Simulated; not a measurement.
# ScTa3Os: one candidate of a structure search, part 2 of 3

Aim: relax a trial structure of ScTa3Os and see where it ends.

DFT PBE, scalar-relativistic, plane waves, PAW. The steps go on from the part before.

## (3) Coarse relaxation

input.yaml

```yaml
crystal:
  lattice:
    - [3.81366164, 0.0, 0.0]
    - [0.0, 3.81366164, 0.0]
    - [0.0, 0.0, 3.81366164]
  atoms:
    - { symbol: Sc, position: [0.0, 0.0, 0.0] }
    - { symbol: Ta, position: [0.0, 0.5, 0.5] }
    - { symbol: Ta, position: [0.5, 0.0, 0.5] }
    - { symbol: Ta, position: [0.5, 0.5, 0.0] }
    - { symbol: Os, position: [0.5, 0.5, 0.5] }
basis:
  ecutwfc: 420
kpoints:
  mp_grid: { grid: [4, 4, 4] }
hamiltonian:
  xc: pbe
scf:
  occupations: { method: gaussian, width: 0.1 }
  lower_state_search: "off"
output:
  forces: true
  stress: true
  eigenvalues: true
relax:
  adjacent_minimum: "off"
  f_tol: 0.04
  max_steps: 70
  cell: { stress_tol: 0.4 }
```

On the command line:

```console
$ dft run input.yaml --threads 1 --pin off --max-ram 2048MiB --backend cpu --events-out ev --progress --plain --runs-dir out
```

Output:

```text
Warning: RAYON_NUM_THREADS=1 ignored (pool sized by the plan → 1); use --threads N
Engine: dft, x86_64-unknown-linux-gnu
Pseudopotentials: kind: paw
Pseudopotential: Sc, paw, valence charge 11, recommended cutoff 420 eV (normal), Sc.paw
Pseudopotential: Ta, paw, valence charge 13, recommended cutoff 420 eV (normal), Ta.paw
Pseudopotential: Os, paw, valence charge 16, recommended cutoff 420 eV (normal), Os.paw
Functional definition: PBE
  parameter kappa = 0.804
  parameter beta = 0.06672455060314922
  exchange = pbe_x(kappa = kappa, mu = beta*pi^2/3)
  correlation = pbe_c(beta = beta)
Crystal: 5 atoms, lattice volume = 55.466 Å³
Basis set: ecut = 420 eV, 1045 PW (Γ), exchange–correlation on 54×54×54 points (8 copies of the dense FFT grid, shifted against one another)
Bands: 40, of which v1, the nominal top of the filled ones, is band 33 counted from 1 (32 counted from 0)
Symmetry: 48 space group operations
Space group: Pm-3m (ITA 221), of the structure as read, at distance tolerance 3.8e-5 Å
k-points: 10 of 64
Non-local potential: Sc, projectors of the file, l = 0: 3, l = 1: 2, l = 2: 3, l = 3: 1
Non-local potential: Ta, projectors of the file, l = 0: 3, l = 1: 2, l = 2: 2, l = 3: 1
Non-local potential: Os, projectors of the file, l = 0: 3, l = 1: 2, l = 2: 2, l = 3: 1
PAW form: soft (Blöchl's): semilocal exchange-correlation on the pseudo side does not see the compensation charge
PAW one-centre angular grid: Sc, 590 points (default); XC on 64 Gauss nodes
PAW one-centre angular grid: Ta, 590 points (default); XC on 64 Gauss nodes
PAW one-centre angular grid: Os, 590 points (default); XC on 64 Gauss nodes
Initial density: superposition of atomic densities (neutral atoms: chi_scale 0, normalization atom), corrected by the library's trained network
Initial wavefunctions: pseudopotential atomic-orbital guess
Functional: x = pbe(κ = 0.804, μ = 0.2195149727645171), c = pbe(β = 0.06672455060314922)
SCF iter   1: F=—  HF=-43270.245452 eV  |F-HF|=—  |Δ(HF+E_count)|=         —  Δρ=7.78e-2  dr2=6.42e0  ethr=1.77e-3  ⟨swp⟩=6.6  Hψ=1701  notcnv=0
preconditioner: auto → Resta (q_TF=auto, 2.809 Å⁻¹)  ε∞=6.8  [insulator: Δε(μ)=0.167 eV  Ē_g=11.746 eV  σ=0.100 eV  W_gap=0.68  n_scr=18 (ndim 8)  ℏωp=28.2 eV  f_vac=0.000  D(μ)=2.85/eV (n_scr^D=26)  ε∞_Penn≈6.8]
SCF iter   2: F=—  HF=-43269.317186 eV  |F-HF|=—  |Δ(HF+E_count)|=   9.28e-1  Δρ=3.73e-2  dr2=1.44e0  ethr=1.77e-3  ⟨swp⟩=2.5  Hψ=651  notcnv=0  defer=21
preconditioner: auto → Kerker (q_TF=auto, 2.809 Å⁻¹)  [metal: Δε(μ)=0.131 eV  Ē_g=11.877 eV  σ=0.100 eV  W_gap=0.47  n_scr=18 (ndim 8)  ℏωp=28.2 eV  f_vac=0.000  D(μ)=2.56/eV (n_scr^D=26)]
SCF iter   3: F=—  HF=-43269.064251 eV  |F-HF|=—  |Δ(HF+E_count)|=   2.53e-1  Δρ=1.30e-2  dr2=1.10e-1  ethr=1.77e-3  ⟨swp⟩=2.7  Hψ=555  notcnv=0  defer=21
SCF iter   4: F=—  HF=-43269.065638 eV  |F-HF|=—  |Δ(HF+E_count)|=   1.39e-3  Δρ=1.47e-2  dr2=1.67e-1  ethr=1.67e-4  ⟨swp⟩=2.1  Hψ=777  notcnv=0  defer=18
SCF iter   5: F=—  HF=-43269.043543 eV  |F-HF|=—  |Δ(HF+E_count)|=   2.21e-2  Δρ=1.44e-3  dr2=1.39e-3  ethr=1.67e-4  ⟨swp⟩=2.0  Hψ=561  notcnv=0  defer=18
SCF iter   6: F=—  HF=-43269.043418 eV  |F-HF|=—  |Δ(HF+E_count)|=   1.25e-4  Δρ=1.19e-4  dr2=7.70e-6  ethr=2.11e-6  ⟨swp⟩=2.1  Hψ=549  notcnv=0  defer=18
SCF iter   7: F=—  HF=-43269.043610 eV  |F-HF|=—  |Δ(HF+E_count)|=   1.92e-4  Δρ=4.73e-5  dr2=1.41e-6  ethr=1.17e-8  ⟨swp⟩=2.0  Hψ=675  notcnv=0  defer=18
SCF iter   8: F=—  HF=-43269.043609 eV  |F-HF|=—  |Δ(HF+E_count)|=   2.29e-7  Δρ=1.75e-5  dr2=2.51e-7  ethr=2.14e-9  ⟨swp⟩=1.9  Hψ=422  notcnv=0  defer=18
SCF iter   9: F=-43269.043609 eV  HF=-43269.043609 eV  |F-HF|=1.04e-9  |Δ(HF+E_count)|=   4.47e-8  Δρ=1.90e-6  dr2=1.42e-9  ethr=1.52e-10  ⟨swp⟩=10.4  Hψ=1543  notcnv=0
SCF 1 converged in 9 iterations: F = -43269.043609 eV  dr2 = 1.42e-9
relax step   1: F+E_penalty+E_count = -43269.04360936 eV  Δ(F+E_penalty+E_count) = +0.000e0 eV  max|allowed force component| = 2.895e-28 eV/Å  Δτ_max = 0.0000 Å  P = +426.041 GPa  Ω = 55.466 Å³  (9 SCF iters, dr2 threshold 1.00e-7 eV, accepted)
Crystal: 5 atoms, lattice volume = 63.980 Å³
Basis set: ecut = 420 eV, 1237 PW (Γ), exchange–correlation on 54×54×54 points (8 copies of the dense FFT grid, shifted against one another)
Initial density: handed on by an earlier stage of this run
Initial wavefunctions: those handed on with the density
iter 1 solved again at ethr=1.66e-4 eV; its pass at ethr=3.10e-3 eV (dr2=1.10e-1 eV) is discarded
SCF iter   1: F=—  HF=-43286.755412 eV  |F-HF|=—  |Δ(HF+E_count)|=         —  Δρ=1.09e-2  dr2=1.03e-1  ethr=1.66e-4  ⟨swp⟩=1.3  Hψ=2215  notcnv=0
preconditioner: auto → Kerker (q_TF=auto, 2.742 Å⁻¹)  [metal: Δε(μ)=0.065 eV  Ē_g=6.994 eV  σ=0.100 eV  W_gap=0.34  n_scr=26 (ndim 8)  ℏωp=23.7 eV  f_vac=0.000  D(μ)=4.78/eV (n_scr^D=56)]
SCF iter   2: F=—  HF=-43286.759419 eV  |F-HF|=—  |Δ(HF+E_count)|=   4.01e-3  Δρ=6.04e-3  dr2=2.31e-2  ethr=1.55e-4  ⟨swp⟩=1.8  Hψ=423  notcnv=0
SCF iter   3: F=—  HF=-43286.759689 eV  |F-HF|=—  |Δ(HF+E_count)|=   2.70e-4  Δρ=1.61e-3  dr2=2.26e-3  ethr=3.50e-5  ⟨swp⟩=2.0  Hψ=621  notcnv=0
SCF iter   4: F=—  HF=-43286.759168 eV  |F-HF|=—  |Δ(HF+E_count)|=   5.21e-4  Δρ=4.78e-4  dr2=1.65e-4  ethr=3.42e-6  ⟨swp⟩=2.0  Hψ=469  notcnv=0
SCF iter   5: F=—  HF=-43286.759441 eV  |F-HF|=—  |Δ(HF+E_count)|=   2.73e-4  Δρ=1.07e-4  dr2=7.11e-6  ethr=2.50e-7  ⟨swp⟩=2.1  Hψ=555  notcnv=0
SCF iter   6: F=-43286.759439 eV  HF=-43286.759440 eV  |F-HF|=2.27e-7  |Δ(HF+E_count)|=   8.26e-7  Δρ=2.70e-5  dr2=4.84e-7  ethr=7.58e-10  ⟨swp⟩=4.3  Hψ=1866  notcnv=0
SCF 2 converged in 6 iterations: F = -43286.759439 eV  dr2 = 4.84e-7
relax step   2: F+E_penalty+E_count = -43286.75943946 eV  Δ(F+E_penalty+E_count) = -1.772e1 eV  max|allowed force component| = 2.703e-29 eV/Å  Δτ_max = 0.0000 Å  P = +256.615 GPa  Ω = 63.980 Å³  energy of the carried Pulay correction = -1.417e-2 eV  (6 SCF iters, dr2 threshold 5.00e-7 eV, accepted)
Crystal: 5 atoms, lattice volume = 73.323 Å³
Basis set: ecut = 420 eV, 1365 PW (Γ), exchange–correlation on 54×54×54 points (8 copies of the dense FFT grid, shifted against one another)
iter 1 solved again at ethr=1.81e-4 eV; its pass at ethr=3.10e-3 eV (dr2=1.20e-1 eV) is discarded
SCF iter   1: F=—  HF=-43298.389438 eV  |F-HF|=—  |Δ(HF+E_count)|=         —  Δρ=1.04e-2  dr2=1.17e-1  ethr=1.81e-4  ⟨swp⟩=1.1  Hψ=2225  notcnv=0
preconditioner: auto → Kerker (q_TF=auto, 2.681 Å⁻¹)  [metal: Δε(μ)=0.034 eV  Ē_g=6.217 eV  σ=0.100 eV  W_gap=0.19  n_scr=26 (ndim 8)  ℏωp=22.1 eV  f_vac=0.000  D(μ)=6.59/eV (n_scr^D=80)]
SCF iter   2: F=—  HF=-43298.386781 eV  |F-HF|=—  |Δ(HF+E_count)|=   2.66e-3  Δρ=6.12e-3  dr2=3.81e-2  ethr=1.78e-4  ⟨swp⟩=1.0  Hψ=400  notcnv=0
SCF iter   3: F=—  HF=-43298.381540 eV  |F-HF|=—  |Δ(HF+E_count)|=   5.24e-3  Δρ=9.58e-4  dr2=7.15e-4  ethr=5.78e-5  ⟨swp⟩=2.0  Hψ=488  notcnv=0
SCF iter   4: F=—  HF=-43298.381326 eV  |F-HF|=—  |Δ(HF+E_count)|=   2.13e-4  Δρ=1.31e-4  dr2=9.48e-6  ethr=1.08e-6  ⟨swp⟩=2.0  Hψ=504  notcnv=0
SCF iter   5: F=—  HF=-43298.382054 eV  |F-HF|=—  |Δ(HF+E_count)|=   7.27e-4  Δρ=3.28e-5  dr2=9.12e-7  ethr=1.44e-8  ⟨swp⟩=2.0  Hψ=534  notcnv=0
SCF iter   6: F=-43298.382054 eV  HF=-43298.382054 eV  |F-HF|=7.46e-9  |Δ(HF+E_count)|=   1.93e-7  Δρ=5.77e-6  dr2=2.19e-8  ethr=7.58e-10  ⟨swp⟩=6.3  Hψ=1522  notcnv=0
SCF 3 converged in 6 iterations: F = -43298.382054 eV  dr2 = 2.19e-8
relax step   3: F+E_penalty+E_count = -43298.38205351 eV  Δ(F+E_penalty+E_count) = -1.162e1 eV  max|allowed force component| = 8.283e-30 eV/Å  Δτ_max = 0.0000 Å  P = +151.982 GPa  Ω = 73.323 Å³  energy of the carried Pulay correction = -2.758e-2 eV  (6 SCF iters, dr2 threshold 5.00e-7 eV, accepted)
[... from here on, the SCF cycles and remarks between the steps are left out ...]
relax step   4: F+E_penalty+E_count = -43305.72107978 eV  Δ(F+E_penalty+E_count) = -7.339e0 eV  max|allowed force component| = 1.483e-29 eV/Å  Δτ_max = 0.0000 Å  P = +83.794 GPa  Ω = 83.534 Å³  energy of the carried Pulay correction = -4.021e-2 eV  (7 SCF iters, dr2 threshold 5.00e-7 eV, accepted)
relax step   5: F+E_penalty+E_count = -43309.86691086 eV  Δ(F+E_penalty+E_count) = -4.146e0 eV  max|allowed force component| = 5.627e-30 eV/Å  Δτ_max = 0.0000 Å  P = +36.773 GPa  Ω = 94.949 Å³  energy of the carried Pulay correction = -5.238e-2 eV  (6 SCF iters, dr2 threshold 5.00e-7 eV, accepted)
relax step   6: F+E_penalty+E_count = -43311.34587865 eV  Δ(F+E_penalty+E_count) = -1.479e0 eV  max|allowed force component| = 5.101e-30 eV/Å  Δτ_max = 0.0000 Å  P = +3.692 GPa  Ω = 107.360 Å³  energy of the carried Pulay correction = -6.375e-2 eV  (6 SCF iters, dr2 threshold 5.00e-7 eV, accepted)
relax step   7: F+E_penalty+E_count = -43311.36376569 eV  Δ(F+E_penalty+E_count) = -1.789e-2 eV  max|allowed force component| = 9.046e-30 eV/Å  Δτ_max = 0.0000 Å  P = +0.211 GPa  Ω = 108.948 Å³  energy of the carried Pulay correction = -6.509e-2 eV  (6 SCF iters, dr2 threshold 5.00e-7 eV, accepted)
relax step   8: F+E_penalty+E_count = -43312.24369702 eV  Δ(F+E_penalty+E_count) = -8.799e-1 eV  max|allowed force component| = 8.572e-30 eV/Å  Δτ_max = 0.0000 Å  P = +10.353 GPa  Ω = 108.948 Å³  stress off target by 1.04e1 GPa  SCF on the basis re-selected at this cell (its energy is not comparable with the rows above)  (6 SCF iters)
relax step   9: F+E_penalty+E_count = -43312.44623404 eV  Δ(F+E_penalty+E_count) = -2.025e-1 eV  max|allowed force component| = 1.858e-29 eV/Å  Δτ_max = 0.0000 Å  P = +3.334 GPa  Ω = 113.815 Å³  energy of the carried Pulay correction = -1.631e-3 eV  (6 SCF iters, dr2 threshold 5.00e-7 eV, accepted)
relax step  10: F+E_penalty+E_count = -43312.47295174 eV  Δ(F+E_penalty+E_count) = -2.672e-2 eV  max|allowed force component| = 1.825e-29 eV/Å  Δτ_max = 0.0000 Å  P = +0.035 GPa  Ω = 116.508 Å³  energy of the carried Pulay correction = -2.701e-3 eV  (6 SCF iters, dr2 threshold 5.00e-7 eV, accepted)
Basis set: ecut = 420 eV, 2301 PW (Γ), exchange–correlation on 72×72×72 points (8 copies of the dense FFT grid, shifted against one another)
iter 1 solved again at ethr=2.82e-7 eV; its pass at ethr=3.10e-3 eV (dr2=1.86e-4 eV) is discarded
SCF iter   1: F=—  HF=-43312.474867 eV  |F-HF|=—  |Δ(HF+E_count)|=         —  Δρ=3.55e-4  dr2=5.19e-6  ethr=2.82e-7  ⟨swp⟩=3.5  Hψ=2331  notcnv=0
preconditioner: auto → Kerker (q_TF=auto, 2.482 Å⁻¹)  [metal: Δε(μ)=0.038 eV  Ē_g=3.986 eV  σ=0.100 eV  W_gap=0.20  n_scr=26 (ndim 8)  ℏωp=17.5 eV  f_vac=0.000  D(μ)=8.68/eV (n_scr^D=92)]
SCF iter   2: F=—  HF=-43312.475207 eV  |F-HF|=—  |Δ(HF+E_count)|=   3.40e-4  Δρ=1.81e-4  dr2=1.37e-6  ethr=7.87e-9  ⟨swp⟩=2.0  Hψ=691  notcnv=0
SCF iter   3: F=—  HF=-43312.475329 eV  |F-HF|=—  |Δ(HF+E_count)|=   1.22e-4  Δρ=2.65e-6  dr2=3.88e-9  ethr=2.07e-9  ⟨swp⟩=3.0  Hψ=710  notcnv=0
iter 4 did not close the SCF: its close was put off for the readings that it lacked (scf_convergence_deferred on its scf_iter line)
SCF iter   4: F=-43312.475329 eV  HF=-43312.475329 eV  |F-HF|=4.37e-10  |Δ(HF+E_count)|=  9.53e-10  Δρ=8.98e-7  dr2=3.78e-10  ethr=5.88e-12  ⟨swp⟩=2.0  Hψ=524  notcnv=0
iter 5 did not close the SCF: its close was put off for the readings that it lacked (scf_convergence_deferred on its scf_iter line)
SCF iter   5: F=-43312.475329 eV  HF=-43312.475329 eV  |F-HF|=0.00e0  |Δ(HF+E_count)|=  4.58e-10  Δρ=1.80e-7  dr2=3.67e-11  ethr=1.00e-12  ⟨swp⟩=1.0  Hψ=400  notcnv=0
SCF iter   6: F=-43312.475329 eV  HF=-43312.475329 eV  |F-HF|=0.00e0  |Δ(HF+E_count)|=  1.46e-11  Δρ=4.34e-8  dr2=3.26e-12  ethr=1.00e-12  ⟨swp⟩=3.6  Hψ=1074  notcnv=0
SCF 11 converged in 6 iterations: F = -43312.475329 eV  dr2 = 3.26e-12
relax step  11: F+E_penalty+E_count = -43312.47532887 eV  Δ(F+E_penalty+E_count) = -2.377e-3 eV  max|allowed force component| = 1.757e-29 eV/Å  Δτ_max = 0.0000 Å  P = +0.022 GPa  Ω = 116.508 Å³  stress off target by 2.24e-2 GPa  SCF on the basis re-selected at this cell (its energy is not comparable with the rows above)  (6 SCF iters)
basis re-selected at this cell: Δ(F+E_penalty+E_count) = -2.377e-3 eV, ΔP = -0.012 GPa vs the last step (what re-selecting the basis moved, of the pressure what is left beyond the Pulay correction that the steps carried, after the strain that the cell walked since its last selection, with what the two solves' SCF thresholds leave and, on support functions, any second-order correction that the steps lacked; it is no measure of the basis error at this ecutwfc). The dense FFT grid was sized anew with the basis: this SCF ran on 36×36×36 points, the steps before it on 32×32×32, so part of this shift can come from that change (see relax.cell in the input reference). This SCF's stress stands 2.24e-2 GPa from its target on what of the cell is left free (relax.cell.stress_tol is 4.00e-1 GPa) and its largest allowed force component is 1.76e-29 eV/Å (relax.f_tol is 4.00e-2 eV/Å): within both
SCF converged after 6 iterations
Free energy (F): -43312.475329 eV
Harris-Foulkes:  -43312.475329 eV  (|F-HF|=0.00e0)
Internal energy: -43312.431910 eV  (E = F + TS)
E sigma→0 (E₀):  -43312.453620 eV
Entropy (-TS):   -0.043419 eV (-8.684 meV/atom)
Fermi energy:    13.496066 eV
--- Per-component energies (eV) ---
  E_band       = -939.034412
  E_kinetic    = 1909.816535
  E_local      = -5252.765667  (includes V_loc(G=0)·N_el)
  E_nonlocal   = 125.290316
  E_hartree    = 1979.292615
  E_xc         = -1019.988641
  E_vxc        = -1016.670015  (∫ρ·V_xc dr)
  E_paw        = -35156.582208  (= ΣΔE_a)
  E_vpaw       = -663.291181  (= ΣTr[D̂ρ^β])
  E_aug_tail   = 0.000378  (compensation charges beyond the density's cutoff)
  E_ewald      = -5897.495239
  E_smearing   = -0.043419  (= −TS)
  E_closure    = -0.000000  (closes the sum)
  Σ components = -43312.475329   (vs F -43312.475329, Δ=0.00e0)
--- Forces (eV/Å), atoms counted from 1 ---
  atom   1  Sc    -0.00000000    -0.00000000    -0.00000000
  atom   2  Ta    -0.00000000     0.00000000    -0.00000000
  atom   3  Ta     0.00000000    -0.00000000     0.00000000
  atom   4  Ta     0.00000000     0.00000000     0.00000000
  atom   5  Os     0.00000000     0.00000000     0.00000000
  max |Σ_I F_I| component: 2.79e-29 eV/Å
--- Stress (GPa, compression-positive) ---
        0.022407       0.000000       0.000000
        0.000000       0.022407      -0.000000
        0.000000      -0.000000       0.022407
  P = ⅓ Tr σ = 0.0224 GPa (0.224 kbar)
--- Band table (eV; the first three rows and the last of 10) ---
  k-point 0: bands = ["-72.5576", "-54.8639", "-54.8553", "-54.8553", "-36.6446", "-32.2297", "-32.2297", "-32.2297", "-21.3650", "-21.3650", "-21.3650", "-21.3217", "-21.3217", "-21.3217", "-21.2236", "-21.2236", "-21.2236", "-15.2226", "-15.2226", "-15.2226", "5.9133", "8.2570", "8.2570", "8.4084", "8.4084", "8.4084", "9.8231", "11.1338", "11.1338", "13.3569", "13.3569", "13.3569", "14.2405", "14.2405", "14.2405", "15.9256", "15.9256", "16.5918", "16.6391", "16.6391"]
  k-point 1: bands = ["-72.5573", "-54.8632", "-54.8572", "-54.8553", "-36.6446", "-32.2295", "-32.2295", "-32.2001", "-21.3773", "-21.3578", "-21.3578", "-21.3259", "-21.3259", "-21.3224", "-21.3015", "-21.2286", "-21.2286", "-15.2245", "-15.2230", "-15.2230", "6.3704", "8.2953", "8.4645", "8.7684", "8.7684", "8.8034", "10.2171", "10.9784", "11.5335", "13.1667", "13.2738", "13.2738", "13.5524", "13.5886", "13.5886", "15.5277", "15.6378", "15.8708", "15.8708", "15.9678"]
  k-point 2: bands = ["-72.5571", "-54.8610", "-54.8605", "-54.8552", "-36.6446", "-32.2294", "-32.2294", "-32.1703", "-21.4275", "-21.3455", "-21.3455", "-21.3412", "-21.3351", "-21.3351", "-21.3231", "-21.2337", "-21.2337", "-15.2263", "-15.2234", "-15.2234", "6.8672", "8.3316", "8.5237", "9.2490", "9.2526", "9.2526", "10.4812", "11.6196", "12.1935", "12.4260", "12.4260", "12.9796", "13.4586", "13.9128", "13.9128", "14.3972", "14.5454", "14.9927", "14.9927", "15.0596"]
  k-point 9: bands = ["-72.5562", "-54.8605", "-54.8605", "-54.8605", "-36.6445", "-32.1698", "-32.1698", "-32.1698", "-21.5343", "-21.4027", "-21.4027", "-21.4027", "-21.3729", "-21.3729", "-21.2693", "-21.2693", "-21.2693", "-15.2238", "-15.2238", "-15.2238", "9.8308", "9.8308", "9.8308", "10.3604", "10.3604", "10.3604", "10.7476", "11.1975", "11.6534", "11.6534", "13.2697", "13.2697", "13.2697", "13.5777", "13.5777", "13.5777", "14.1985", "14.1985", "14.4148", "14.4148"]
--- Relaxed structure (9 steps of the walk, 9 accepted, 2 SCFs on fresh bases) ---
  F+E_penalty+E_count = -43312.47532887 eV   max|allowed force component| = 1.757e-29 eV/Å   (the final SCF, on the basis selected at the relaxed cell)
  cell:  # Å, volume = 116.5082 Å³
    - [4.884110070722774, -1.0281657255192277e-33, 2.1827206036388678e-33]
    - [-5.650397592048595e-33, 4.884110070722774, 2.0543252740130515e-33]
    - [4.750627196155181e-33, 0.0, 4.884110070722774]
  atoms:
    - { symbol: Sc, position: [7.070113126570053e-35, 6.060096965665111e-35, -2.6933764291867037e-35] }
    - { symbol: Ta, position: [2.727043634548857e-34, 0.5, 0.5] }
    - { symbol: Ta, position: [0.5, 4.37673669743173e-35, 0.5] }
    - { symbol: Ta, position: [0.5, 0.5, 6.733441072957132e-36] }
    - { symbol: Os, position: [0.5, 0.5, 0.5] }
```

It took 38 s on 1 thread of Intel Xeon Platinum 8259CL at 2.50GHz (Skylake/Cascade Lake), shared host; peak memory 0.49 GiB.

Relaxation path:

```csv
step,energy from step 1 (eV/cell),largest force component (eV/Å),pressure (GPa),volume (Å³)
1,0.0000,0.0000,426.04,55.47
2,-17.7158,0.0000,256.61,63.98
3,-29.3384,0.0000,151.98,73.32
4,-36.6775,0.0000,83.79,83.53
5,-40.8233,0.0000,36.77,94.95
6,-42.3023,0.0000,3.69,107.36
7,-42.3202,0.0000,0.21,108.95
8,-43.2001,0.0000,10.35,108.95
9,-43.4026,0.0000,3.33,113.81
10,-43.4293,0.0000,0.03,116.51
11,-43.4317,0.0000,0.02,116.51
```

Step 1 is the start. Steps 8, 11 each repeat the geometry before them on a plane-wave basis chosen anew, so the energy can jump there without any move.

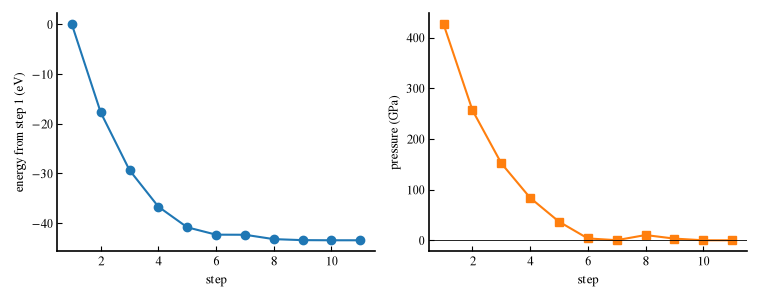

Energy and pressure along the relaxation.

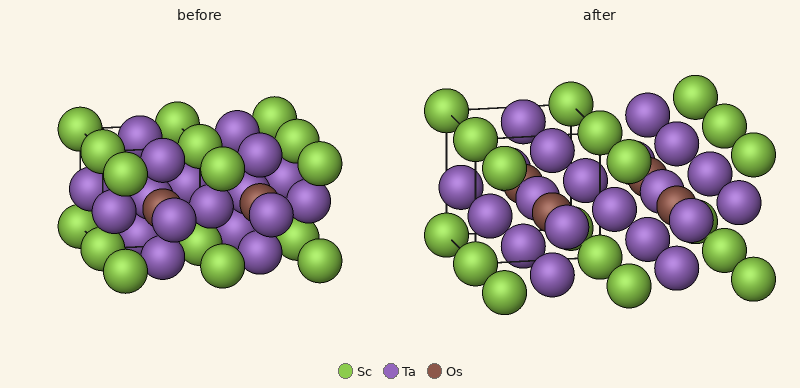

Before and after, at one scale.

|  | before | after | change |
| --- | --- | --- | --- |
| a (Å) | 3.814 | 4.884 | +28.1 % |
| b (Å) | 3.814 | 4.884 | +28.1 % |
| c (Å) | 3.814 | 4.884 | +28.1 % |
| volume (Å³/atom) | 11.09 | 23.30 | +110.1 % |
| shortest distance (Å) | 1.907 | 2.442 | +28.1 % |
| space group (0.01 Å) | Pm-3m | Pm-3m | same |

Forces and stress were held to the start's 48 operations: a distortion of lower symmetry was not tested.

(Part 2 of 3 ends here.)
